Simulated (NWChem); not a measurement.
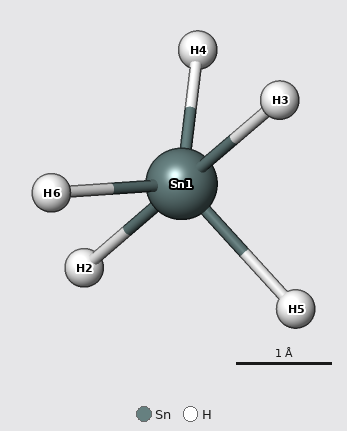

Fig. 1: The structure as given in the input (ball-and-stick view, seen at a tilt; atoms are numbered from 1 in the order of the input). Sticks mark near contacts.

# Energy and gradient calculation of SnH₅ (charge −1)

System: SnH₅, charge −1.
Method: CAM-B3LYP/STO-3G, RKS (NWChem 7.3.0).

The geometry comes from this level: GFN2-xTB.

## Input
```
start work
title "H5Sn"
memory total 2200 mb
charge -1

geometry noautosym nocenter noautoz
   Sn     0.000450    -0.001410     0.000420
   H     -0.020070    -0.006290     1.885790
   H      0.020250     0.010720    -1.888030
   H      1.782780     0.010780     0.018860
   H     -0.902470     1.535970    -0.003420
   H     -0.880950    -1.549760    -0.013620
end

basis spherical bse
   * library STO-3G
end

dft
   xc xcamb88 1.00 lyp 0.81 vwn_5 0.19 hfexch 1.00
   cam 0.33 cam_alpha 0.19 cam_beta 0.46
   mult 1
   grid xfine
   convergence energy 1e-08
   direct
   maxiter 100
   mulliken
   print low
end

task dft gradient
```

Hardware: 1 thread of Intel Xeon (Granite Rapids), 16 GiB of memory available, shared host.

Launch command:
```bash
nwchem work.nw > work.out
```

## Output
```
Northwest Computational Chemistry Package (NWChem) 7.3.0
             --------------------------------------------------------

           Job information
           ---------------

    nwchem branch   = 7.3.0
    use scalapack   = T
    input           = work.nw
    prefix          = work.
    data base       = ./work.db
    status          = startup
    nproc           =        1

           Memory information
           ------------------

    heap     =     72089596 doubles =      550.0 Mbytes
    stack    =     72089601 doubles =      550.0 Mbytes
    global   =    144179200 doubles =     1100.0 Mbytes (distinct from heap & stack)
    total    =    288358397 doubles =     2200.0 Mbytes
    verify   = yes
    hardfail = no

           Directory information
           ---------------------

  0 permanent = .
  0 scratch   = .

                                NWChem Input Module
                                -------------------

                                       H5Sn
                                       ----

 Scaling coordinates for geometry "geometry" by  1.889725989
 (inverse scale =  0.529177249)

                             Geometry "geometry" -> ""
                             -------------------------

 Output coordinates in angstroms (scale by  1.889725989 to convert to a.u.)

  No.       Tag          Charge          X              Y              Z
 ---- ---------------- ---------- -------------- -------------- --------------
    1 Sn                  50.0000     0.00045000    -0.00141000     0.00042000
    2 H                    1.0000    -0.02007000    -0.00629000     1.88579000
    3 H                    1.0000     0.02025000     0.01072000    -1.88803000
    4 H                    1.0000     1.78278000     0.01078000     0.01886000
    5 H                    1.0000    -0.90247000     1.53597000    -0.00342000
    6 H                    1.0000    -0.88095000    -1.54976000    -0.01362000

      Atomic Mass
      -----------

      Sn               117.901800
      H                  1.007825

 Effective nuclear repulsion energy (a.u.)      74.4548442939

            Nuclear Dipole moment (a.u.)
            ----------------------------
        X                 Y               Z
 ---------------- ---------------- ----------------
     0.0416495608    -0.1305422713     0.0388905608

            XYZ format geometry
            -------------------
     6
 geometry
 Sn                    0.00045000    -0.00141000     0.00042000
 H                    -0.02007000    -0.00629000     1.88579000
 H                     0.02025000     0.01072000    -1.88803000
 H                     1.78278000     0.01078000     0.01886000
 H                    -0.90247000     1.53597000    -0.00342000
 H                    -0.88095000    -1.54976000    -0.01362000

 ==============================================================================
                                internuclear distances
 ------------------------------------------------------------------------------
       center one      |      center two      | atomic units |  angstroms
 ------------------------------------------------------------------------------
    4 H                |   1 Sn               |     3.36837  |     1.78247
    5 H                |   1 Sn               |     3.36924  |     1.78292
    6 H                |   1 Sn               |     3.36692  |     1.78170
 ------------------------------------------------------------------------------
                         number of included internuclear distances:          3
 ==============================================================================

 ==============================================================================
                                 internuclear angles
 ------------------------------------------------------------------------------
        center 1       |       center 2       |       center 3       |  degrees
 ------------------------------------------------------------------------------
    4 H                |   1 Sn               |   5 H                |   120.03
    4 H                |   1 Sn               |   6 H                |   120.05
    5 H                |   1 Sn               |   6 H                |   119.92
 ------------------------------------------------------------------------------
                            number of included internuclear angles:          3
 ==============================================================================

 Summary of "ao basis" -> "" (spherical)
 ------------------------------------------------------------------------------
       Tag                 Description            Shells   Functions and Types
 ---------------- ------------------------------  ------  ---------------------
 *                           STO-3G                   on all atoms

                                 NWChem DFT Module
                                 -----------------

                                       H5Sn

                      Basis "ao basis" -> "ao basis" (spherical)
                      -----
  [basis functions not shown]

 Summary of "ao basis" -> "ao basis" (spherical)
 ------------------------------------------------------------------------------
       Tag                 Description            Shells   Functions and Types
 ---------------- ------------------------------  ------  ---------------------
 Sn                          STO-3G                 11       27   5s4p2d
 H                           STO-3G                  1        1   1s

  int_init: cando_txs set to always be  F
  Caching 1-el integrals
   Time after variat. SCF:      0.1

     ---------------------------------------------
      Total Density - Mulliken Population Analysis
     ---------------------------------------------

    Atom       Charge   Shell Charges
 -----------   ------   -------------------------------------------------------
    1 Sn  50    48.47   2.00  2.00  6.00  2.00  5.99  2.00  5.93  1.01  1.62 10.00  9.93
    2 H    1     1.59   1.59
    3 H    1     1.59   1.59
    4 H    1     1.45   1.45
    5 H    1     1.45   1.45
    6 H    1     1.45   1.45
   Time prior to 1st pass:      0.1

           Memory utilization after 1st SCF pass:
           Heap Space remaining (MW):       34.00            33999884
          Stack Space remaining (MW):       72.09            72089260

   convergence    iter        energy       DeltaE   RMS-Dens  Diis-err    time
 ---------------- ----- ----------------- --------- --------- ---------  ------
 d= 0,ls=0.0,diis     1  -5968.1797288599 -6.04D+03  3.75D-02  5.06D-01     0.7
 d= 0,ls=0.0,diis     2  -5968.2757463043 -9.60D-02  7.59D-03  2.33D-02     1.2
 d= 0,ls=0.0,diis     3  -5968.2818193046 -6.07D-03  4.21D-04  6.35D-05     1.8
 d= 0,ls=0.0,diis     4  -5968.2818304233 -1.11D-05  7.39D-05  6.83D-07     2.3
 d= 0,ls=0.0,diis     5  -5968.2818306818 -2.59D-07  1.16D-05  3.52D-08     2.9
 d= 0,ls=0.0,diis     6  -5968.2818306928 -1.10D-08  8.81D-07  8.63D-11     3.5
 d= 0,ls=0.0,diis     7  -5968.2818306929 -6.73D-11  9.94D-08  1.43D-12     4.1

         Total DFT energy =    -5968.281830692868
      One electron energy =    -8414.365748840719
           Coulomb energy =     2535.671434628112
    Exchange-Corr. energy =     -164.042360774183
 Nuclear repulsion energy =       74.454844293922

 Numeric. integr. density =       55.999999765234

     Total iterative time =      4.0s

     ---------------------------------------------
      Total Density - Mulliken Population Analysis
     ---------------------------------------------

    Atom       Charge   Shell Charges
 -----------   ------   -------------------------------------------------------
    1 Sn  50    49.47   2.00  2.00  6.00  2.00  5.99  2.01  5.97  1.17  2.37 10.00  9.96
    2 H    1     1.36   1.36
    3 H    1     1.36   1.36
    4 H    1     1.27   1.27
    5 H    1     1.27   1.27
    6 H    1     1.27   1.27

     -------------------------------------------
      Total Density - Lowdin Population Analysis
     -------------------------------------------

    Atom       Charge   Shell Charges
 -----------   ------   -------------------------------------------------------
    1 Sn  50    49.47   2.00  2.00  6.00  2.00  5.99  1.99  5.90  1.11  2.51 10.00  9.96
    2 H    1     1.37   1.37
    3 H    1     1.37   1.37
    4 H    1     1.27   1.27
    5 H    1     1.27   1.27
    6 H    1     1.27   1.27
  int_init: cando_txs set to always be  F
  intd_init: cando_txs set to always be  F
  int_init: cando_txs set to always be  F
  intd_init: cando_txs set to always be  F

                         DFT ENERGY GRADIENTS

    atom               coordinates                        gradient
                 x          y          z           x          y          z
   1 Sn      0.000850  -0.002665   0.000794    0.000156  -0.000599   0.000319
   2 H      -0.037927  -0.011886   3.563626   -0.000366   0.000018   0.027202
   3 H       0.038267   0.020258  -3.567859    0.000287   0.000427  -0.027636
   4 H       3.368966   0.020371   0.035640    0.026849   0.000246   0.000266
   5 H      -1.705421   2.902562  -0.006463   -0.013609   0.023164  -0.000097
   6 H      -1.664754  -2.928622  -0.025738   -0.013317  -0.023257  -0.000054

 Task  times  cpu:        5.3s     wall:        5.3s
 Total times  cpu:        5.3s     wall:        5.3s
```

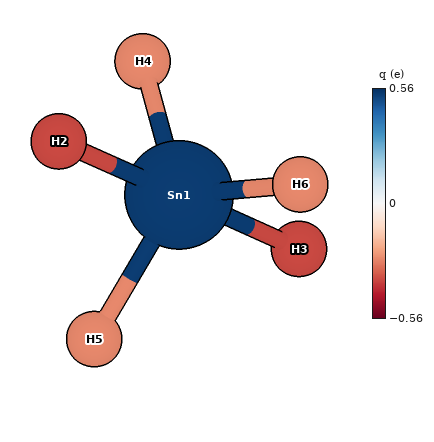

Fig. 2: Löwdin charges, as the colour of each atom (ball-and-stick view, seen at a tilt; atoms are numbered from 1 in the order of the input). By element: Sn +0.53 and H −0.37 to −0.27 e.

## Summary

- outcome: converged
- total energy: −5968.281831 hartree
- largest force: 1.421 eV/Å
- wall time: 6 s
- peak memory: 0.12 GiB
